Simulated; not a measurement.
# Ge/Sn superlattices of n and n atomic layers along [001]: modes against thickness

Aim: how do the zone-centre modes of Ge/Sn superlattices of n and n atomic layers along [001] change with n?

Main program and level: unnamed code; DFT LDA, scalar-relativistic, plane waves, PAW; PAW set soft_1.

The structure was built from a prototype and need not be the compound's stable phase.

### 1. Set-up

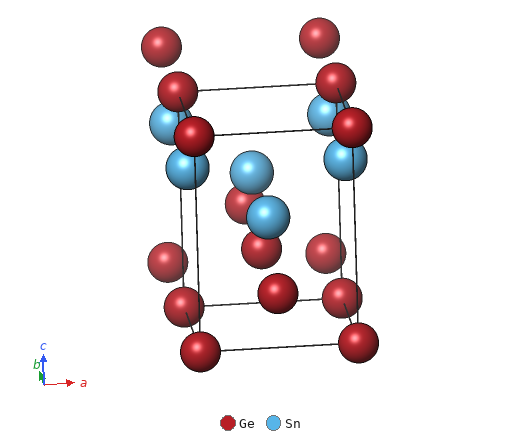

The cell as given, slightly off an axis (germanium red, tin blue). 1×2×1 cells are drawn. Some periodic images of atoms are drawn too.

### 2. First relaxation: n = 2

Lattice and positions are set free, within the symmetry that the program keeps.

The cell for n = 2 and its atoms are relaxed.

File input.yaml:

```yaml
crystal:
  lattice:
    - [4.29567, 0.0, 0.0]
    - [0.0, 4.29567, 0.0]
    - [0.0, 0.0, 6.075]
  atoms:
    - { symbol: Ge, position: [0.0, 0.0, 0.0] }
    - { symbol: Ge, position: [0.5, 0.0, 0.25] }
    - { symbol: Sn, position: [0.5, 0.5, 0.5] }
    - { symbol: Sn, position: [0.0, 0.5, 0.75] }
kpoints:
  mp_grid: { grid: [8, 8, 5], shift: [0.5, 0.5, 0.5] }
hamiltonian:
  xc: lda
  pseudopotentials: { kind: paw, paw: { folder: soft_1 }, xc_functional: pbe }
scf:
  occupations: { method: gaussian, width: 0.02 }
output:
  forces: true
  stress: true
  eigenvalues: true
relax:
  adjacent_minimum: "off"
  f_tol: 0.004
  max_steps: 80
  cell: { stress_tol: 0.04 }
```

On the command line:

```sh
> dft run input.yaml --threads 4 --pin off --max-ram 16384MiB --backend cpu --events-out ev --progress --plain --runs-dir out
```

Numbers of over 12 decimals in the logs are rounded to 6 here.

Log:

```text
Engine: dft, aarch64-unknown-linux-gnu
Pseudopotentials: kind: paw
Pseudopotential: Ge, paw, valence charge 14, recommended cutoff 420 eV (normal), soft_1/Ge.paw
Pseudopotential: Sn, paw, valence charge 14, recommended cutoff 420 eV (normal), soft_1/Sn.paw
Functional definition: SPW92
  exchange = slater_x
  correlation = pw_c
Crystal: 4 atoms, lattice volume = 112.101 Å³
[...]
F+E_penalty+E_count = -20190.35539310 eV   max|allowed force component| = 3.418e-4 eV/Å   (the final SCF, on the basis selected at the relaxed cell)
  cell:  # Å, volume = 111.3217 Å³
    - [4.264021, 0, 0]
    - [0, 4.283837, 0]
    - [0, 0, 6.094352]
  atoms:
    - { symbol: Ge, position: [0, 0, 0.016011] }
    - { symbol: Ge, position: [0.5, 0, 0.233989] }
    - { symbol: Sn, position: [0.5, 0.500000, 0.482285] }
    - { symbol: Sn, position: [0, 0.500000, 0.767715] }
[key lines of the parts left out:]
SCF converged after 5 iterations
Free energy (F): -20190.355393 eV
Fermi energy:    8.064721 eV
P = ⅓ Tr σ = 0.0000 GPa (0.000 kbar)
```

Wall time 24 s (4 threads of Arm Neoverse V1, shared host); peak memory 0.5 GiB.

The steps of the relaxation:

```csv
step,energy less that of the first step (eV),largest force component (eV/Å),pressure (GPa),volume (Å³)
1,0.0000,1.4075,0.70,112.10
2,-0.0901,0.9873,-0.90,113.53
3,-0.2372,0.2087,-0.59,112.53
4,-0.2391,0.1878,0.09,111.10
5,-0.2459,0.0319,-0.05,111.45
6,-0.2460,0.0061,-0.02,111.36
7,-0.2460,0.0003,0.00,111.32
8*,-0.2460,0.0003,0.00,111.32
```

Relaxation steps marked * repeat the geometry before them on a plane-wave basis chosen anew for their cell, so energy and pressure can jump there.

The run keeps the 8 symmetry operations that it works with, so distortions that break them were not tested.

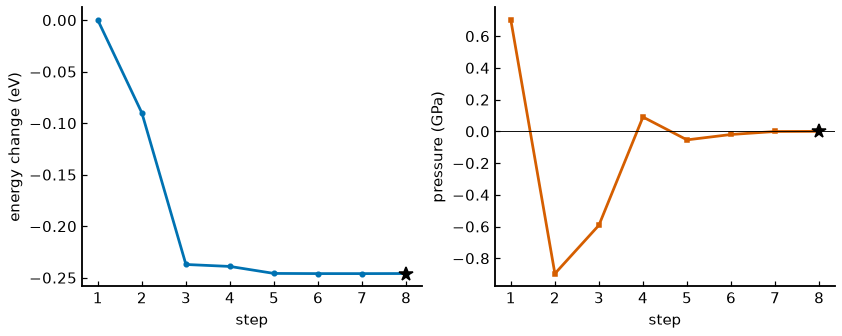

Energy and pressure along the relaxation. Stars mark steps on a basis chosen anew.

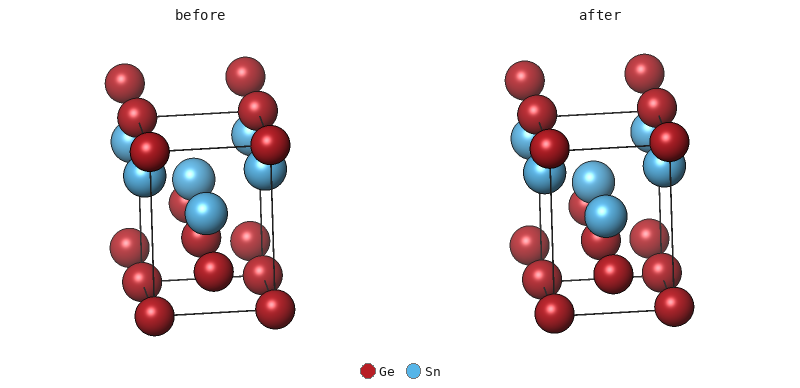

Before and after, at one scale.

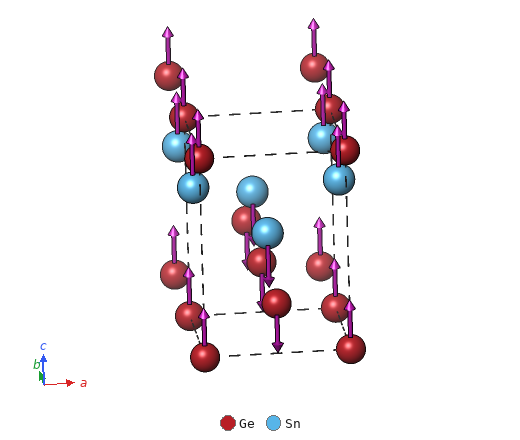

Displacements in the relaxation, exaggerated, measured against the changing cell; the longest in the cell stands for 0.11 Å. 1×2×1 cells are drawn. Some periodic images of atoms are drawn too.

```csv
"conventional cell, symmetrised",before,after,change
a (Å),4.296,4.264,-0.7 %
b (Å),4.296,4.284,-0.3 %
c (Å),6.075,6.094,+0.3 %
volume (Å³/atom),28.03,27.83,-0.7 %
```

The atoms that moved most (Å, as changes of fractional coordinates times the final cell):

```csv
atom,dx,dy,dz,length
Sn4,0.000,0.000,0.108,0.108
Sn3,0.000,0.000,-0.108,0.108
Ge2,0.000,0.000,-0.098,0.098
Ge1,0.000,0.000,0.098,0.098
```

The relaxed structure:

```xyz
4
Lattice="4.2640 0.0000 0.0000 0.0000 4.2838 0.0000 0.0000 0.0000 6.0944" Properties=species:S:1:pos:R:3 pbc="T T T"
Ge    0.0000    0.0000    0.0976
Ge    2.1320    0.0000    1.4260
Sn    2.1320    2.1419    2.9392
Sn    0.0000    2.1419    4.6787
```

This step gave:

```yaml
pressure: 9.40e-6 GPa
volume_per_atom: 27.83 Å³
gap_on_the_k_mesh: 0 eV
```

The relaxation ends at 27.83 Å³/atom.

The cell shrank by 0.7 % in volume. From the first step to the last the energy fell by 0.246 eV, across changes of basis, and the largest move was 0.11 Å (Sn4 and 1 other atom alike).

### 3. Relaxation of a member: n = 2

The relaxation for n = 2 is finished with tight tolerances.

input.yaml, the sections that differ from step 2:

```yaml
crystal:
  lattice:
    - [4.2640206563, 0.0, 0.0]
    - [0.0, 4.2838373811, 0.0]
    - [0.0, 0.0, 6.0943523865]
  atoms:
    - { symbol: Ge, position: [0.0, 0.0, 0.0160108708] }
    - { symbol: Ge, position: [0.5, 0.0, 0.2339891292] }
    - { symbol: Sn, position: [0.5, 0.5, 0.4822846581] }
    - { symbol: Sn, position: [0.0, 0.5, 0.7677153419] }
relax:
  adjacent_minimum: "off"
  f_tol: 0.001
  max_steps: 60
  cell: { stress_tol: 0.01 }
# kpoints, hamiltonian, scf, output: as in step 2
```

Log:

```text
[...]
Crystal: 4 atoms, lattice volume = 111.322 Å³
Basis set: ecut = 420 eV, 2169 PW (Γ)
Bands: 34, of which v1, the nominal top of the filled ones, is band 28 counted from 1 (27 counted from 0)
Symmetry: 8 space group operations
[...]
k-points: 48 of 320
[...]
--- Relaxed structure (1 steps of the walk, 1 accepted, 1 SCFs on fresh bases) ---
[...]
cell:  # Å, volume = 111.3217 Å³
    - [4.2640206563, 0.0, 0.0]
    - [0.0, 4.2838373811, 0.0]
    - [0.0, 0.0, 6.0943523865]
  atoms:
    - { symbol: Ge, position: [0.0, 0.0, 0.0160108708] }
    - { symbol: Ge, position: [0.5, 0.0, 0.2339891292] }
    - { symbol: Sn, position: [0.5, 0.5, 0.482285] }
    - { symbol: Sn, position: [0.0, 0.5, 0.7677153419] }
[key lines of the parts left out:]
SCF converged after 6 iterations
Free energy (F): -20190.355393 eV
Fermi energy:    8.064721 eV
P = ⅓ Tr σ = 0.0000 GPa (0.000 kbar)
```

Wall time 7.4 s (4 threads); peak memory 0.49 GiB; 27 s of CPU time.

Little changed from the start: no atom moved by 0.005 Å and no cell edge by 0.1 %.

Numbers from this step:

```
pressure : 9.30e-6 GPa
```

The largest force component left is 0.34 meV/Å.

### 4. Modes of this member: n = 2

Phonons follow from the second derivative of the energy, found here by linear response.

The zone-centre modes follow for n = 2.

Changes to input.yaml since step 3:

```diff
@@ -18,9 +18,4 @@
 output:
-  forces: true
-  stress: true
   eigenvalues: true
-relax:
-  adjacent_minimum: "off"
-  f_tol: 0.001
-  max_steps: 60
-  cell: { stress_tol: 0.01 }
+phonons:
+  method: dfpt
```

Log:

```text
zone centre: on kpoints.mp_grid the ground state, and the responses unless they are solved on pairs of k-points, stand on 48 of the mesh's 320 k-points, reduced under 4 symmetry operations, with k and −k counted as one. Each operation leaves every solved displacement unchanged or reverses it
[...]
Crystal: 4 atoms, lattice volume = 111.322 Å³
Basis set: ecut = 420 eV, 2169 PW (Γ), exchange–correlation on 60×60×96 points (8 copies of the dense FFT grid, shifted against one another)
Bands: 34, of which v1, the nominal top of the filled ones, is band 28 counted from 1 (27 counted from 0)
Symmetry: 8 space group operations
k-points: 48 of 320 (irreducible under 4 space group operations, time reversal used)
[...]
SCF iter   1: F=—  HF=-20190.614619 eV  |F-HF|=—  |Δ(HF+E_count)|=         —  Δρ=2.73e-2  dr2=8.72e-1  ethr=3.10e-3  ⟨swp⟩=7.0  Hψ=7414  notcnv=0
[...]
SCF iter  11: F=-20190.355394 eV  HF=-20190.355394 eV  |F-HF|=7.28e-12  |Δ(HF+E_count)|=  2.91e-11  Δρ=2.72e-8  dr2=9.77e-13  ethr=1.00e-12  ⟨swp⟩=12.2  Hψ=8769  notcnv=0
SCF 1 converged in 11 iterations: F = -20190.355394 eV  dr2 = 9.77e-13
[...]
DFPT response loops at Γ: preconditioner auto → Kerker (q_TF=auto, 2.433 Å⁻¹) (partly filled bands, converged f_vac=0.064); β = 1.00, the filter's whole step (`scf.mixing.beta` (0.50) is not read by the response loops under this deck's `scf.mixing.preconditioner`; to damp them name `kerker` or `kerker_dos`, under which they read `scf.mixing.beta`, and type it under 1.00, their step now; both keys bind the ground state too); Broyden in place of MSR1
SCF converged after 11 iterations
Free energy (F): -20190.355394 eV
[...]
Internal energy: -20190.355112 eV  (E = F + TS)
E sigma→0 (E₀):  -20190.355253 eV
Entropy (-TS):   -0.000282 eV (-0.071 meV/atom)
Fermi energy:    8.064721 eV
[...]
--- Band table (eV; the first three rows and the last of 48) ---
  k-point 0: bands = [... 24 lower, 5.1965, 6.3481, 7.7937, 8.0647, 8.4247, 9.0663, 9.5136, 10.4689, ... 2 higher]
  k-point 1: bands = [... 24 lower, 5.4633, 5.5506, 6.9981, 7.4381, 8.8331, 9.3678, 9.9896, 10.6162, ... 2 higher]
  k-point 2: bands = [... 24 lower, 5.6375, 5.9330, 6.4784, 6.8451, 9.0355, 9.3044, 10.3758, 11.0283, ... 2 higher]
  k-point 47: bands = [... 24 lower, 4.3248, 4.3557, 4.9991, 5.1150, 10.9093, 11.1844, 11.9018, 11.9956, ... 2 higher]
--- Phonons (Γ-DFPT): 6 representative perturbations + reference, on 48 of 320 k-points (Σ response iterations 19) ---
  k mesh reduced under 4 symmetry operations, with k and −k counted as one. Each operation leaves every solved displacement unchanged or reverses it
  ASR residual: 1.051e-4 → 0.000e0 eV/Å²; symmetrization residual: 2.004e-5 eV/Å²
  ASR residual per site (eV/Å²): 9.63e-5 9.63e-5 1.05e-4 1.05e-4
  Γ frequencies (cm⁻¹): 0.00 0.00 0.00 47.05 48.84 137.62 176.14 186.76 208.06 209.92 221.47 239.86
  non-analytic LO–TO correction: not included (Born effective charges unavailable; polar crystals: no LO–TO splitting at Γ)
```

Elapsed: 34 s, on 4 threads; peak memory 0.88 GiB.

Reading the cycles: dr2 is the Hartree energy of the density residual (eV), the measure of convergence; HF is the Harris–Foulkes estimate of the energy, which meets the free energy F at convergence.

Numbers from this step:

```
sum-rule residual before enforcement                            : 1.05e-4 eV/Å²
highest mode at the zone centre of this cell (no LO-TO term)    : 239.9 cm⁻¹
lowest mode at the zone centre of this cell, translations apart : 47.05 cm⁻¹
```

Without the LO-TO term. Patterns of degenerate modes are one choice out of their space. Modes at Γ, with each element's share of the kinetic energy:

```csv
mode,frequency (cm⁻¹),Ge %,Sn %
1,0.0,38,62
2,0.0,38,62
3,0.0,38,62
4,47.0,62,38
5,48.8,36,64
6,137.6,34,66
7,176.1,14,86
8,186.8,62,38
9,208.1,64,36
10,209.9,66,34
11,221.5,62,38
12,239.9,86,14
```

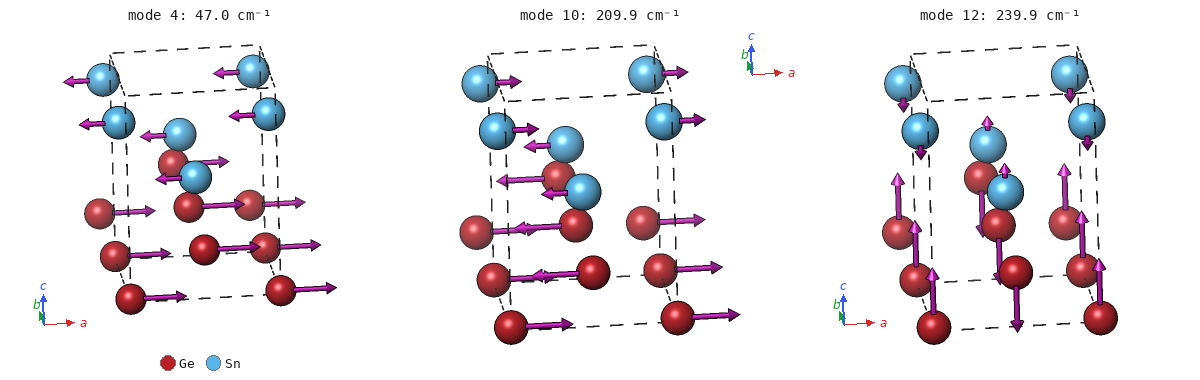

Displacement patterns of modes 4, 10 and 12 at Γ; arrows are exaggerated. 1×2×1 cells are drawn. Some periodic images of atoms are drawn too.

With the three translations set apart, the lowest mode of the cell is real, 47.0 cm⁻¹, and the highest lies at 239.9 cm⁻¹.

### 5. First relaxation: n = 6

The cell for n = 6 and its atoms are relaxed.

System of this step: SnGe. The structure is orthorhombic, space group Pmma (No. 51). The conventional cell has a = 4.296 Å, b = 4.296 Å, c = 18.225 Å, α = 90.00°, β = 90.00°, γ = 90.00°. Ge has 2 Sn at 2.63 Å and 2 Ge at 2.63 Å nearest. Ge has 4 Ge at 2.63 Å nearest. Nearest to Sn lie 2 Ge at 2.63 Å and 2 Sn at 2.63 Å. Nearest to Sn lie 4 Sn at 2.63 Å. Nearest to Sn lie 4 Sn at 2.63 Å. Farther neighbours are not listed.

File input.yaml:

```yaml
crystal:
  lattice:
    - [4.29567, 0.0, 0.0]
    - [0.0, 4.29567, 0.0]
    - [0.0, 0.0, 18.225]
  atoms:
    - { symbol: Ge, position: [0.0, 0.0, 0.0] }
    - { symbol: Ge, position: [0.5, 0.0, 0.083333] }
    - { symbol: Ge, position: [0.5, 0.5, 0.166667] }
    - { symbol: Ge, position: [0.0, 0.5, 0.25] }
    - { symbol: Ge, position: [0.0, 0.0, 0.333333] }
    - { symbol: Ge, position: [0.5, 0.0, 0.416667] }
    - { symbol: Sn, position: [0.5, 0.5, 0.5] }
    - { symbol: Sn, position: [0.0, 0.5, 0.583333] }
    - { symbol: Sn, position: [0.0, 0.0, 0.666667] }
    - { symbol: Sn, position: [0.5, 0.0, 0.75] }
    - { symbol: Sn, position: [0.5, 0.5, 0.833333] }
    - { symbol: Sn, position: [0.0, 0.5, 0.916667] }
kpoints:
  mp_grid: { grid: [8, 8, 2], shift: [0.5, 0.5, 0.5] }
hamiltonian:
  xc: lda
  pseudopotentials: { kind: paw, paw: { folder: soft_1 }, xc_functional: pbe }
scf:
  occupations: { method: gaussian, width: 0.02 }
output:
  forces: true
  stress: true
  eigenvalues: true
relax:
  adjacent_minimum: "off"
  f_tol: 0.004
  max_steps: 80
  cell: { stress_tol: 0.04 }
```

Log:

```text
[...]
- { symbol: Ge, position: [0, 0.500000, 0.244517] }
    - { symbol: Ge, position: [0, 0, 0.316760] }
    - { symbol: Ge, position: [0.5, 0, 0.388991] }
    - { symbol: Sn, position: [0.5, 0.500000, 0.472029] }
    - { symbol: Sn, position: [0, 0.500000, 0.566848] }
    - { symbol: Sn, position: [0, 0, 0.661039] }
    - { symbol: Sn, position: [0.5, 0, 0.755628] }
    - { symbol: Sn, position: [0.5, 0.500000, 0.849819] }
    - { symbol: Sn, position: [0, 0.500000, 0.944637] }
[key lines of the parts left out:]
SCF converged after 5 iterations
Free energy (F): -60570.946557 eV
Fermi energy:    8.121254 eV
P = ⅓ Tr σ = 0.0015 GPa (0.015 kbar)
```

The job ended after 75 s (4 threads; peak memory 1.2 GiB).

Relaxation path:

```csv
step,energy less that of the first step (eV),largest force component (eV/Å),pressure (GPa),volume (Å³)
1,0.0000,1.5246,1.50,336.30
2,-0.6843,0.6438,-0.47,342.92
3,-1.1817,0.2568,-0.47,338.34
4,-1.3069,0.0510,0.34,331.43
5,-1.3115,0.0052,0.02,333.41
6,-1.3116,0.0018,0.00,333.53
7*,-1.3113,0.0018,0.00,333.53
```

Relaxation steps marked * repeat the geometry before them on a plane-wave basis chosen anew for their cell, so energy and pressure can jump there.

The run keeps the 8 symmetry operations that it works with, so distortions that break them were not tested.

```csv
"conventional cell, symmetrised",before,after,change
a (Å),4.296,4.267,-0.7 %
b (Å),4.296,4.273,-0.5 %
c (Å),18.225,18.290,+0.4 %
volume (Å³/atom),28.03,27.79,-0.8 %
```

The atoms that moved most (Å, as changes of fractional coordinates times the final cell):

```csv
atom,dx,dy,dz,length
Sn7,0.000,0.000,-0.512,0.512
Sn12,0.000,0.000,0.512,0.512
Ge6,0.000,0.000,-0.506,0.506
Ge1,0.000,0.000,0.506,0.506
Ge2,0.000,0.000,0.303,0.303
Ge5,0.000,0.000,-0.303,0.303
Sn11,0.000,0.000,0.302,0.302
Sn8,0.000,0.000,-0.302,0.302
```

The relaxed structure:

```cif
data_structure
_symmetry_space_group_name_H-M 'P 1'
_symmetry_Int_Tables_number 1
_cell_length_a 4.2674
_cell_length_b 4.2732
_cell_length_c 18.2899
_cell_angle_alpha 90.000
_cell_angle_beta 90.000
_cell_angle_gamma 90.000
_cell_volume 333.53
loop_
_atom_site_label
_atom_site_type_symbol
_atom_site_fract_x
_atom_site_fract_y
_atom_site_fract_z
_atom_site_occupancy
Ge1 Ge 0.00000 0.00000 0.02768 1
Ge2 Ge 0.50000 0.00000 0.09991 1
Ge3 Ge 0.50000 0.50000 0.17215 1
Ge4 Ge 0.00000 0.50000 0.24452 1
Ge5 Ge 0.00000 0.00000 0.31676 1
Ge6 Ge 0.50000 0.00000 0.38899 1
Sn7 Sn 0.50000 0.50000 0.47203 1
Sn8 Sn 0.00000 0.50000 0.56685 1
Sn9 Sn 0.00000 0.00000 0.66104 1
Sn10 Sn 0.50000 0.00000 0.75563 1
Sn11 Sn 0.50000 0.50000 0.84982 1
Sn12 Sn 0.00000 0.50000 0.94464 1
```

Numbers from this step:

```
pressure          : 0.001504 GPa
volume per atom   : 27.79 Å³
gap on the k-mesh : 0.06592 eV
```

The relaxation ends at 27.79 Å³/atom.

The cell shrank by 0.8 % in volume. First to last step the energy falls by 1.311 eV, across changes of basis; the largest move, 0.51 Å, is that of Sn7 and 3 other atoms alike.

### 6. A member of the series: n = 6

The relaxation for n = 6 is finished with tight tolerances.

input.yaml, the sections that differ from step 5:

```yaml
crystal:
  lattice:
    - [4.2674164943, 0.0, 0.0]
    - [0.0, 4.2732341347, 0.0]
    - [0.0, 0.0, 18.2899306182]
  atoms:
    - { symbol: Ge, position: [0.0, 0.0, 0.0276757942] }
    - { symbol: Ge, position: [0.5, 0.0, 0.0999063976] }
    - { symbol: Ge, position: [0.5, 0.5, 0.1721500486] }
    - { symbol: Ge, position: [0.0, 0.5, 0.2445166181] }
    - { symbol: Ge, position: [0.0, 0.0, 0.316760269] }
    - { symbol: Ge, position: [0.5, 0.0, 0.3889908725] }
    - { symbol: Sn, position: [0.5, 0.5, 0.4720293101] }
    - { symbol: Sn, position: [0.0, 0.5, 0.5668479643] }
    - { symbol: Sn, position: [0.0, 0.0, 0.6610390514] }
    - { symbol: Sn, position: [0.5, 0.0, 0.7556276153] }
    - { symbol: Sn, position: [0.5, 0.5, 0.8498187024] }
    - { symbol: Sn, position: [0.0, 0.5, 0.9446373566] }
relax:
  adjacent_minimum: "off"
  f_tol: 0.001
  max_steps: 60
  cell: { stress_tol: 0.01 }
# kpoints, hamiltonian, scf, output: as in step 5
```

Log:

```text
[...]
Crystal: 12 atoms, lattice volume = 333.529 Å³
Basis set: ecut = 420 eV, 6497 PW (Γ)
Bands: 101, of which v1, the nominal top of the filled ones, is band 84 counted from 1 (83 counted from 0)
Symmetry: 8 space group operations
[...]
k-points: 16 of 128
[...]
- { symbol: Ge, position: [0.5, 0.5, 0.172139] }
    - { symbol: Ge, position: [0, 0.5, 0.244528] }
    - { symbol: Ge, position: [0, 0, 0.316760] }
    - { symbol: Ge, position: [0.5, 0, 0.389007] }
    - { symbol: Sn, position: [0.5, 0.5, 0.472034] }
    - { symbol: Sn, position: [0, 0.5, 0.566858] }
    - { symbol: Sn, position: [0, 0, 0.661037] }
    - { symbol: Sn, position: [0.5, 0, 0.755630] }
    - { symbol: Sn, position: [0.5, 0.5, 0.849809] }
    - { symbol: Sn, position: [0, 0.5, 0.944632] }
[key lines of the parts left out:]
SCF converged after 5 iterations
Free energy (F): -60570.946558 eV
Fermi energy:    8.121473 eV
P = ⅓ Tr σ = -0.0000 GPa (-0.000 kbar)
```

The job ended after 40 s (4 threads; peak memory 1.2 GiB; 2.6 min of CPU time).

(Continued in part 2 of 2.)

[Logs are printed without paths, hosts, clocks, repeated set-up lines and the standing remarks that a program may print on its own settings, such as how far it seeks lower states.]

[Hosts, paths, dates, database ids (printed as entryN), source tags and the programs' standing remarks are cut or masked in the printed files.]
